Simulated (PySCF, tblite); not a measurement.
# CH₃AlCl₂: bond homolysis, EPR parameters

What do calculations give for the bond homolysis, EPR parameters of CH₃AlCl₂ (`[CH3][Al]([Cl])[Cl]`)?

Programs: tblite 0.8.0 and PySCF 2.14.0, with routines of our own; each step states its level. All values are computed. Atoms count from 0.

## 1. The system as given

7 atoms, charge 0, multiplicity 1; geometry from: start built from the parent or by distance geometry.

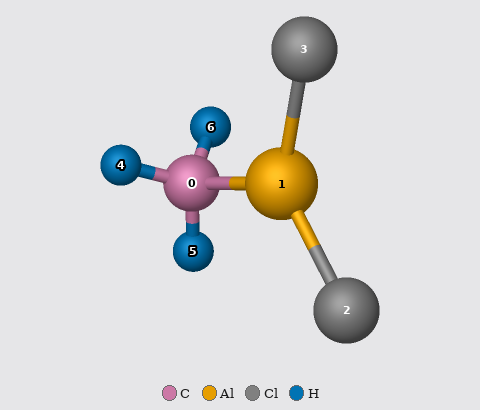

The starting geometry (carbon pink, aluminium amber, chlorine grey, hydrogen blue); sticks join atoms by distance alone.

## 2. Relaxing the molecule with GFN2-xTB

Job settings and geometry (Å):

```
{"job": {"kind": "relax", "xc": "GFN2-xTB", "basis": "xTB"}, "charge": 0, "multiplicity": 1}
C     -0.983900    -0.173400    -0.007800
Al     0.969800     0.106200    -0.062000
Cl     2.441900    -1.562900     0.012200
Cl     1.637400     2.233500     0.007800
H     -1.428000     0.189900     0.970600
H     -1.175400    -1.251800    -0.170300
H     -1.455100     0.468400    -0.804600
```

Run with:

```sh
$ OMP_NUM_THREADS=1 python redox_run.py task.json out
```

The driver reads the jobs from task.json and runs them one after another.

What it wrote:

```text
step      E/eV     max force
  0    -379.53693    2.117
  1    -379.74304    1.846
  2    -380.01742    1.744
  3    -380.06193    0.813
  4    -380.08515    0.400
  5    -380.09473    0.303
  6    -380.10055    0.356
  7    -380.10497    0.221
  8    -380.10711    0.149
  9    -380.10932    0.129
 10    -380.11051    0.084
 11    -380.11123    0.083
 12    -380.11199    0.104
 13    -380.11310    0.120
 14    -380.11429    0.111
 15    -380.11501    0.076
 16    -380.11525    0.048
 17    -380.11539    0.044
 18    -380.11561    0.057
 19    -380.11588    0.053
 20    -380.11607    0.035
 21    -380.11614    0.019
 22    -380.11617    0.018
 23    -380.11620    0.017
 24    -380.11623    0.016
 25    -380.11626    0.011
 26    -380.11627    0.013
 27    -380.11629    0.016
 28    -380.11633    0.024
 29    -380.11639    0.032
 30    -380.11646    0.028
 31    -380.11650    0.018
 32    -380.11652    0.017
 33    -380.11653    0.014
 34    -380.11655    0.012
 35    -380.11656    0.009
```

The steps of the relaxation: (not every step is listed)

| step | energy from step 0 (eV) | largest force (eV/Å) |
| --- | --- | --- |
| 0 | 0.0000 | 2.1171 |
| 1 | -0.2061 | 1.8463 |
| 2 | -0.4805 | 1.7444 |
| 3 | -0.5250 | 0.8132 |
| 4 | -0.5482 | 0.3997 |
| 5 | -0.5578 | 0.3031 |
| 6 | -0.5636 | 0.3562 |
| 7 | -0.5680 | 0.2215 |
| 8 | -0.5702 | 0.1487 |
| 10 | -0.5736 | 0.0843 |
| 12 | -0.5751 | 0.1038 |
| 14 | -0.5774 | 0.1111 |
| 16 | -0.5783 | 0.0484 |
| 18 | -0.5787 | 0.0569 |
| 20 | -0.5791 | 0.0350 |
| 22 | -0.5792 | 0.0179 |
| 24 | -0.5793 | 0.0164 |
| 26 | -0.5793 | 0.0128 |
| 28 | -0.5794 | 0.0240 |
| 30 | -0.5795 | 0.0275 |
| 31 | -0.5796 | 0.0184 |
| 32 | -0.5796 | 0.0175 |
| 33 | -0.5796 | 0.0144 |
| 34 | -0.5796 | 0.0120 |
| 35 | -0.5796 | 0.0091 |

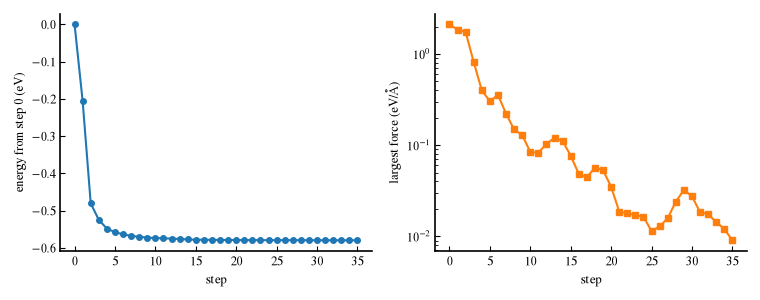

Energy and force, step by step.

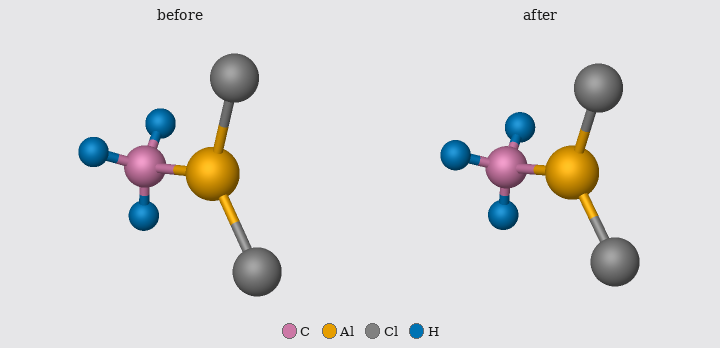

The geometry before (left) and after (right).

Close pairs (by a distance rule), those that changed most:

| bond | before (Å) | after (Å) | change (Å) |
| --- | --- | --- | --- |
| Al1–Cl3 | 2.231 | 2.036 | -0.195 |
| Al1–Cl2 | 2.227 | 2.035 | -0.191 |
| C0–H4 | 1.134 | 1.093 | -0.041 |
| C0–H6 | 1.126 | 1.092 | -0.034 |
| C0–H5 | 1.107 | 1.091 | -0.016 |
| C0–Al1 | 1.974 | 1.989 | +0.014 |

The end geometry stands in the next job.

## 3. Vibrational analysis with GFN2-xTB

Job settings and geometry (Å):

```
{"job": {"kind": "ir", "xc": "GFN2-xTB", "basis": "xTB"}, "charge": 0, "multiplicity": 1}
C     -0.964190    -0.169112    -0.010582
Al     0.996290     0.163712    -0.009745
Cl     2.337407    -1.367503    -0.005742
Cl     1.728985     2.063064    -0.007284
H     -1.422467     0.136151     0.933352
H     -1.202172    -1.222941    -0.163195
H     -1.467185     0.406438    -0.790960
```

What it wrote:

```text
mode    cm-1     km/mol
  1      35.9      0.00
  2     115.2      4.36
  3     127.0      9.31
  4     195.6      1.85
  5     422.8      6.20
  6     570.8      2.63
  7     592.7     34.11
  8     653.7    267.96
  9     661.2    102.03
 10    1287.9      3.78
 11    1436.7      4.03
 12    1447.9      1.04
 13    2952.2      4.47
 14    2966.0     13.36
 15    2976.4     18.10
ZPE 98.344  H(298)-E 118.073  G(298)-E 15.496 kJ/mol  S 344.04 J/(mol K)
```

Which atoms move in the most intense modes:

| cm⁻¹ | km/mol | atoms |
| --- | --- | --- |
| 127 | 9.3 | Cl2 35 %, Cl3 32 %, Al1 20 % |
| 423 | 6.2 | Cl2 32 %, Cl3 31 %, C0 25 % |
| 593 | 34.1 | H4 41 %, H6 30 %, C0 17 % |
| 654 | 268.0 | Al1 33 %, H5 26 %, H6 14 %, C0 12 % |
| 661 | 102.0 | Al1 49 %, C0 35 % |
| 2952 | 4.5 | H4 63 %, H6 28 % |
| 2966 | 13.4 | H6 65 %, H4 30 % |
| 2976 | 18.1 | H5 93 % |

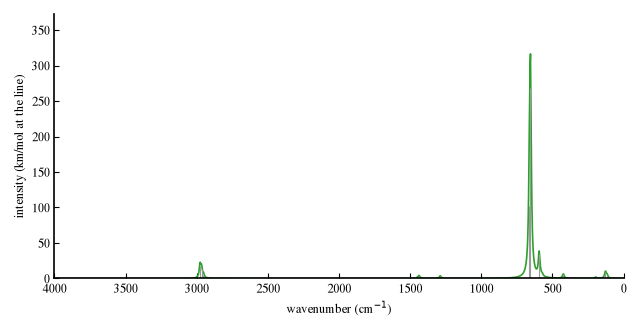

The infrared spectrum from these modes, unscaled. Lines are broadened to a width of 14 cm⁻¹ (Lorentzian).

## 4. Relaxing the molecule at PBE0-D3(BJ)/def2-SVP

The job, as its differences from that of step 3:

```diff
@@ -1,2 +1,2 @@
-{"job": {"kind": "ir", "xc": "GFN2-xTB", "basis": "xTB"}, "charge": 0, "multiplicity": 1}
+{"job": {"xc": "PBE0", "basis": "def2-SVP", "d3": "d3bj", "grid": 1, "kind": "geom"}, "charge": 0, "multiplicity": 1}
 C     -0.964190    -0.169112    -0.010582
```

What it wrote:

```text
step   0  E = -1202.03647788  max force = 0.040487
step   1  E = -1202.03532277  max force = 0.016645
step   2  E = -1202.03771351  max force = 0.012514
step   3  E = -1202.04013639  max force = 0.004073
step   4  E = -1202.04040771  max force = 0.000663
step   5  E = -1202.04042307  max force = 0.000365
step   6  E = -1202.04042967  max force = 0.000205
optimisation converged
```

Run time: 12 s. Hardware: 1 thread of Arm Neoverse V2, shared host.

Along the way: (the energy doesn't fall at every step)

| step | energy from step 0 (eV) | largest force component (eV/Å) |
| --- | --- | --- |
| 0 | 0.0000 | 2.0819 |
| 1 | 0.0314 | 0.8559 |
| 2 | -0.0336 | 0.6435 |
| 3 | -0.0996 | 0.2094 |
| 4 | -0.1069 | 0.0341 |
| 5 | -0.1074 | 0.0188 |
| 6 | -0.1075 | 0.0105 |

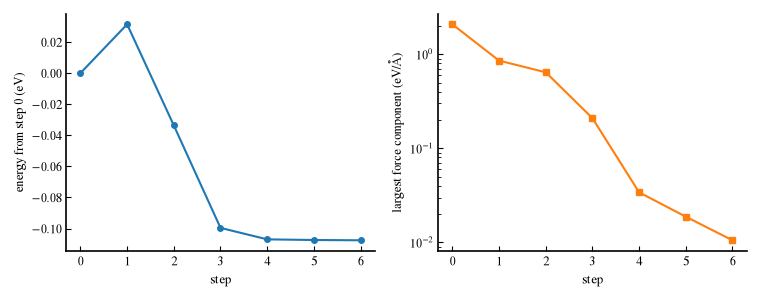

Energy and force, step by step.

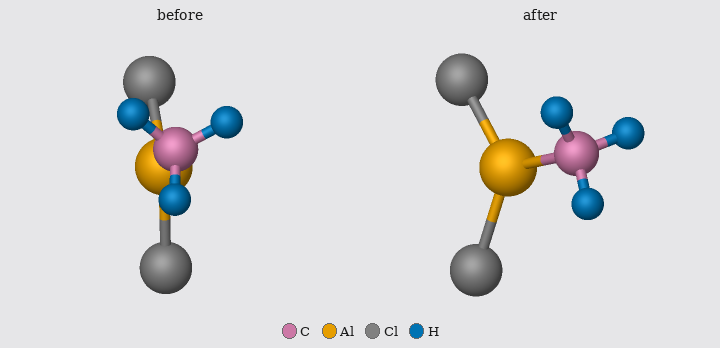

Before and after, at one scale.

Close pairs (by a distance rule), those that changed most:

| bond | before (Å) | after (Å) | change (Å) |
| --- | --- | --- | --- |
| Al1–Cl2 | 2.035 | 2.098 | +0.063 |
| Al1–Cl3 | 2.036 | 2.098 | +0.062 |
| C0–Al1 | 1.989 | 1.931 | -0.058 |
| C0–H4 | 1.093 | 1.103 | +0.010 |
| C0–H6 | 1.092 | 1.102 | +0.009 |
| C0–H5 | 1.091 | 1.100 | +0.009 |

The next job starts from the end point, and lists it.

| at the end point | value |
| --- | --- |
| point group (found at 0.08 Å tolerance) | C1 |
| rotational constants (GHz, main isotopes) | 3.902, 2.261, 1.444 |
| dipole moment (D) | 2.15 |

## 5. Harmonic vibrations (CH3AlCl2): PBE0-D3(BJ)/def2-SVP

Job settings and geometry (Å):

```
{"job": {"xc": "PBE0", "basis": "def2-SVP", "d3": "d3bj", "grid": 2, "kind": "hessian"}, "charge": 0, "multiplicity": 1}
C     -0.791471    -0.179421     0.533905
Al     0.764849     0.156075    -0.558527
Cl     2.058335    -1.367708    -1.196348
Cl     1.281531     2.095775    -1.167297
H     -0.618499     0.199506     1.555324
H     -1.024098    -1.252323     0.605636
H     -1.673033     0.350961     0.140331
```

What it wrote:

```text
coarse grid: 7824 points
cycle   1  E = -1201.8590762219  dE =  9.016e-02  |g| = 4.265e-01  |ddm| = 2.587e+00
cycle   2  E = -1201.8530856118  dE =  5.991e-03  |g| = 4.549e-01  |ddm| = 1.051e+00
cycle   3  E = -1201.9118424160  dE = -5.876e-02  |g| = 2.589e-02  |ddm| = 5.568e-01
cycle   4  E = -1201.9120197444  dE = -1.773e-04  |g| = 7.693e-03  |ddm| = 3.622e-02
cycle   5  E = -1201.9120340397  dE = -1.430e-05  |g| = 1.988e-03  |ddm| = 1.005e-02
cycle   6  E = -1201.9120350972  dE = -1.058e-06  |g| = 5.389e-04  |ddm| = 2.895e-03
final grid: 62712 points
cycle   7  E = -1202.0403773047  dE = -8.060e-06  |g| = 4.397e-03  |ddm| = 1.170e-02
cycle   8  E = -1202.0403758914  dE =  1.413e-06  |g| = 4.943e-03  |ddm| = 9.010e-03
cycle   9  E = -1202.0403824331  dE = -6.542e-06  |g| = 3.377e-04  |ddm| = 4.774e-03
cycle  10  E = -1202.0403824634  dE = -3.024e-08  |g| = 4.416e-05  |ddm| = 4.442e-04
cycle  11  E = -1202.0403824638  dE = -4.347e-10  |g| = 2.272e-05  |ddm| = 8.579e-05
cycle  12  E = -1202.0403824640  dE = -1.598e-10  |g| = 1.082e-06  |ddm| = 3.014e-05
cycle  13  E = -1202.0403824640  dE =  5.230e-12  |g| = 2.007e-07  |ddm| = 2.013e-06
converged SCF energy = -1202.0403824640

mode    cm-1
  1      17.3
  2     154.5
  3     157.4
  4     190.4
  5     429.7
  6     584.2
  7     654.9
  8     705.4
  9     723.0
 10    1214.6
 11    1416.6
 12    1420.0
 13    3054.1
 14    3152.3
 15    3176.1
ZPE 101.984  H(298)-E 121.283  G(298)-E 18.958 kJ/mol  S 343.20 J/(mol K)
```

It took 46 s on 1 thread of Arm Neoverse V2, shared host; peak memory 1.2 GiB.

Zero-point energy 101.98 kJ/mol (xTB gave 98.34).

## 6. Single point (CH₃AlCl₂): M06-2X/def2-TZVP

Geometry: PBE0-D3(BJ)/def2-SVP.

The job, as its differences from that of step 5:

```diff
@@ -1,2 +1,2 @@
-{"job": {"xc": "PBE0", "basis": "def2-SVP", "d3": "d3bj", "grid": 2, "kind": "hessian"}, "charge": 0, "multiplicity": 1}
+{"job": {"kind": "sp", "xc": "M06-2X", "basis": "def2-TZVP", "grid": 3}, "charge": 0, "multiplicity": 1}
 C     -0.791471    -0.179421     0.533905
```

What it wrote:

```text
coarse grid: 31584 points
cycle   1  E = -1202.8387702194  dE =  1.598e-01  |g| = 3.758e-01  |ddm| = 2.031e+00
cycle   2  E = -1202.8522183564  dE = -1.345e-02  |g| = 3.336e-01  |ddm| = 6.191e-01
cycle   3  E = -1202.8789059209  dE = -2.669e-02  |g| = 2.417e-02  |ddm| = 2.909e-01
cycle   4  E = -1202.8790421886  dE = -1.363e-04  |g| = 8.636e-03  |ddm| = 2.676e-02
cycle   5  E = -1202.8790605825  dE = -1.839e-05  |g| = 2.446e-03  |ddm| = 1.055e-02
cycle   6  E = -1202.8790623145  dE = -1.732e-06  |g| = 3.166e-04  |ddm| = 2.432e-03
final grid: 100488 points
cycle   7  E = -1202.8804402910  dE = -1.005e-05  |g| = 4.050e-03  |ddm| = 1.550e-02
cycle   8  E = -1202.8804412580  dE = -9.670e-07  |g| = 2.926e-03  |ddm| = 4.904e-03
cycle   9  E = -1202.8804427793  dE = -1.521e-06  |g| = 2.889e-04  |ddm| = 2.453e-03
cycle  10  E = -1202.8804427995  dE = -2.022e-08  |g| = 4.999e-05  |ddm| = 2.596e-04
cycle  11  E = -1202.8804428003  dE = -7.835e-10  |g| = 1.368e-05  |ddm| = 6.396e-05
converged SCF energy = -1202.8804428003
```

Wall time 10 s (1 thread of Arm Neoverse V2, shared host); peak memory 0.72 GiB.

The fields below are evaluated on a grid from the run's orbitals.

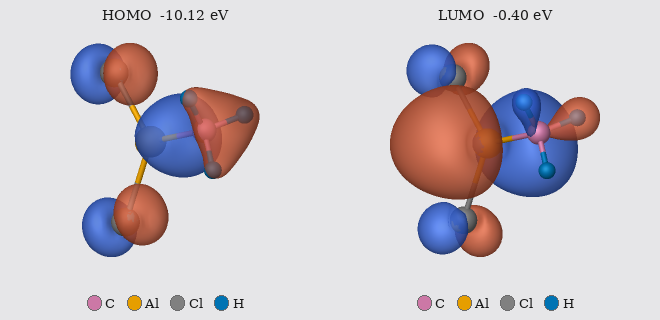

M06-2X/def2-TZVP orbitals near the gap, drawn at the value that encloses 70 % of each; the two colours are the two signs.

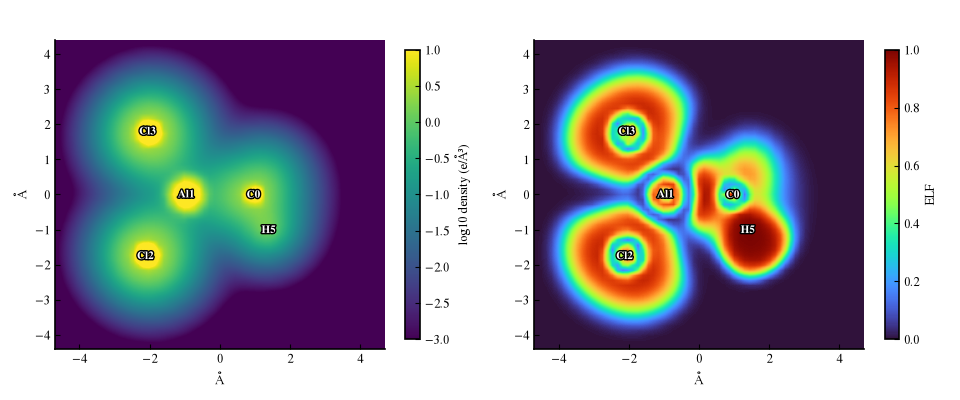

Density (left) and ELF (right) in a plane through or near 5 of the atoms.

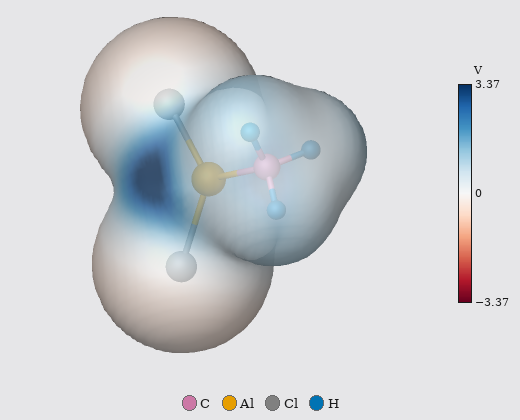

Electrostatic potential on the surface of density 0.002 e/bohr³; red is low, blue high. It runs from -0.55 V near Cl3 to 3.37 V near Al1.

## 7. Relaxing the molecule with GFN2-xTB

This step treats CH3AlCl radical, labelled `[CH3][Al][Cl]` (the label fixes atoms and charge, not where charge and spin sit).

Job settings and geometry (Å):

```
{"job": {"kind": "relax", "xc": "GFN2-xTB", "basis": "xTB"}, "charge": 0, "multiplicity": 2}
C     -0.775200    -0.185500     0.528600
Al     0.754100     0.164700    -0.581500
Cl     1.299000     2.088200    -1.164100
H     -0.621000     0.214100     1.534700
H     -1.027300    -1.256200     0.617000
H     -1.684000     0.349200     0.131600
```

What it wrote:

```text
step      E/eV     max force
  0    -252.58128    1.688
  1    -252.64454    0.821
  2    -252.65870    0.323
  3    -252.66287    0.198
  4    -252.66700    0.153
  5    -252.66834    0.089
  6    -252.66891    0.061
  7    -252.66915    0.059
  8    -252.66930    0.056
  9    -252.66945    0.039
 10    -252.66963    0.049
 11    -252.66990    0.064
 12    -252.67030    0.081
 13    -252.67072    0.074
 14    -252.67097    0.044
 15    -252.67107    0.039
 16    -252.67115    0.033
 17    -252.67127    0.051
 18    -252.67149    0.066
 19    -252.67180    0.064
 20    -252.67203    0.040
 21    -252.67212    0.018
 22    -252.67214    0.014
 23    -252.67215    0.012
 24    -252.67216    0.009
```

Relaxation path:

| step | energy from step 0 (eV) | largest force (eV/Å) |
| --- | --- | --- |
| 0 | 0.0000 | 1.6879 |
| 1 | -0.0633 | 0.8206 |
| 2 | -0.0774 | 0.3231 |
| 3 | -0.0816 | 0.1978 |
| 4 | -0.0857 | 0.1530 |
| 5 | -0.0871 | 0.0885 |
| 6 | -0.0876 | 0.0608 |
| 7 | -0.0879 | 0.0592 |
| 8 | -0.0880 | 0.0562 |
| 9 | -0.0882 | 0.0387 |
| 10 | -0.0884 | 0.0490 |
| 11 | -0.0886 | 0.0645 |
| 12 | -0.0890 | 0.0807 |
| 13 | -0.0894 | 0.0744 |
| 14 | -0.0897 | 0.0437 |
| 15 | -0.0898 | 0.0389 |
| 16 | -0.0899 | 0.0335 |
| 17 | -0.0900 | 0.0512 |
| 18 | -0.0902 | 0.0658 |
| 19 | -0.0905 | 0.0645 |
| 20 | -0.0908 | 0.0397 |
| 21 | -0.0908 | 0.0177 |
| 22 | -0.0909 | 0.0142 |
| 23 | -0.0909 | 0.0116 |
| 24 | -0.0909 | 0.0089 |

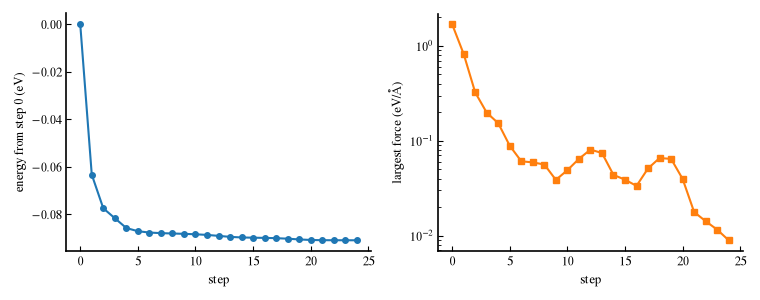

Energy and largest force along the relaxation.

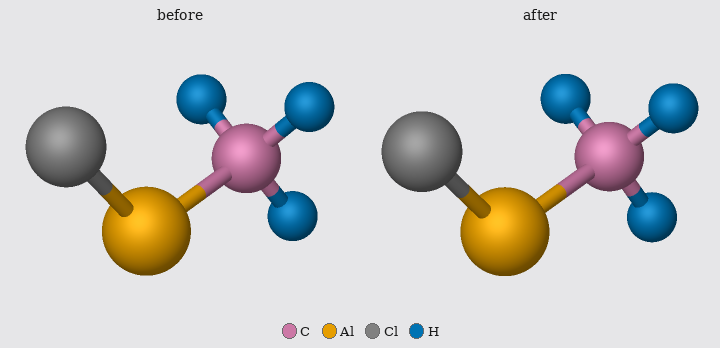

The geometry before (left) and after (right).

Distances of close pairs at the start and the end, largest changes first:

| bond | before (Å) | after (Å) | change (Å) |
| --- | --- | --- | --- |
| C0–Al1 | 1.922 | 2.023 | +0.101 |
| Al1–Cl2 | 2.082 | 2.049 | -0.033 |
| C0–H5 | 1.127 | 1.095 | -0.032 |
| C0–H4 | 1.104 | 1.093 | -0.011 |
| C0–H3 | 1.093 | 1.095 | +0.001 |

The final coordinates are the input of the step that follows.

(Continued in part 2 of 4.)
